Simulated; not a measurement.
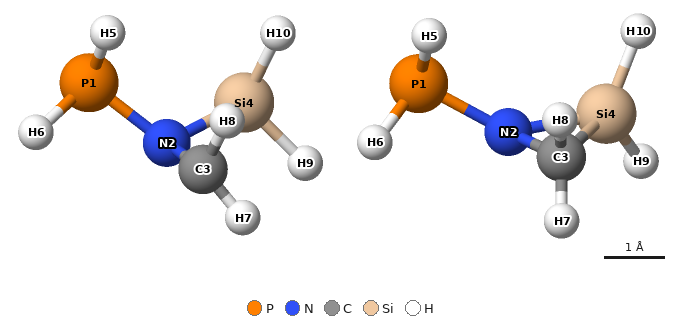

Two geometries of CH6NPSi, drawn at one scale. One is the start of a relaxation, the other its converged end. Style: ball-and-stick. Shown at a tilt.

Level of theory: RKS PBE-D4/6-31G*. Settings: no spin polarisation; force threshold 0.015 eV/Å; at most 40 steps.

### Which geometry has the lower energy?

The right one is the relaxed one. The run was meant to prepare an end point of a later path (torsion) calculation, from a guessed geometry; whether the relaxed structure still is that end point isn't judged here. After 15 accepted moves (17 points after the start) the energy has fallen by 179.0 kJ/mol. Largest force component: 3.2 eV/Å at the start, 0.0087 eV/Å at the end. The line search rejected the trial steps at points 9, 14 of the run, counted from 0. The largest move after the best rigid fit is that of Si4, 0.54 Å. Largest moves by element: Si 0.54 Å, H 0.47 Å, C 0.39 Å, N 0.19 Å, P 0.18 Å. Near-neighbour distances that change, for instance: C3–Si4 2.388 → 1.871 Å, P1–Si4 2.763 → 3.250 Å, N2–C3 1.416 → 1.489 Å, P1–H5 1.384 → 1.453 Å. New bonds form: C3–Si4 (2.39 → 1.87 Å). Bond angles that change, for instance: C3–N2–Si4 101.0° → 70.4°, P1–N2–Si4 111.9° → 139.7°, P1–N2–C3 121.7° → 129.1°.

The PBE-D4/6-31G* relaxation behind this (10 atoms in its input) took 65 s of wall time on one thread of Arm Neoverse V1, with a peak memory of 0.14 GiB. The command was `dft run input.yaml --threads 1 --pin off --max-ram 2048MiB --backend cpu --events-out ev --progress --plain --runs-dir out`. The host was shared with other jobs. The program was a development build.
